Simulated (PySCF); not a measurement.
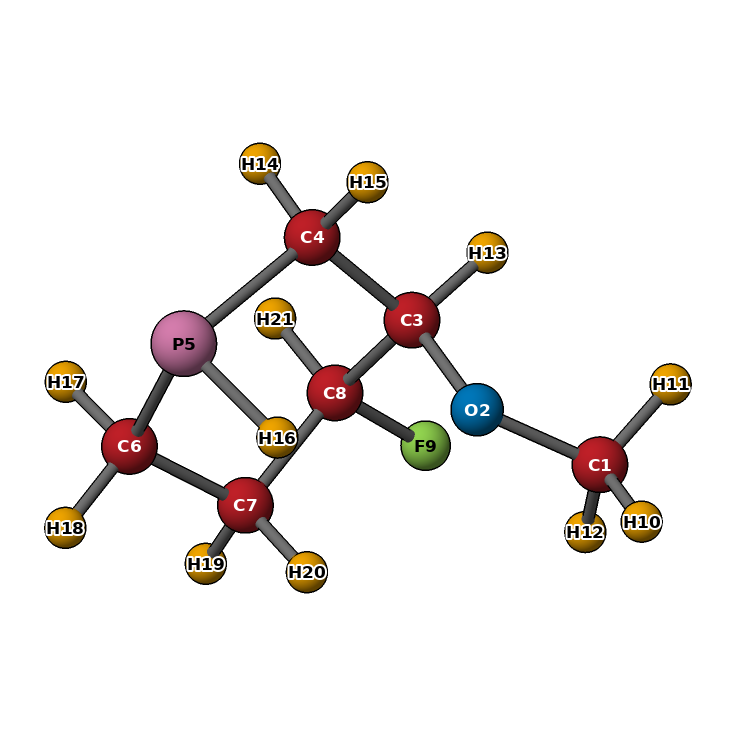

The questions are on isotropic NMR shieldings of the C atoms. The geometry was computed by an optimisation with GFN2-xTB. No frequency run is at hand to confirm it as a minimum. Method: GIAO PBE0/pcSseg-1 NMR shielding, non-relativistic, gas phase (PySCF 2.14.0).

Give the isotropic NMR shieldings of the C atoms atom by atom.

| atom | σ (ppm) |
| --- | --- |
| C1 | 126.5 |
| C3 | 107.3 |
| C4 | 157.1 |
| C6 | 164.2 |
| C7 | 154.5 |
| C8 | 85.8 |

The geometry is semi-empirical. Around P such bond lengths and angles can be off by a tenth of an ångström or more and by several degrees, and values that hang on the shape move with them.

Cost: the PBE0/pcSseg-1 NMR shielding run behind this (21 atoms in its input) took 40 s on one thread of Arm Neoverse V2, with a peak memory of 0.9 GiB. The host was shared with other jobs, which can slow a run.
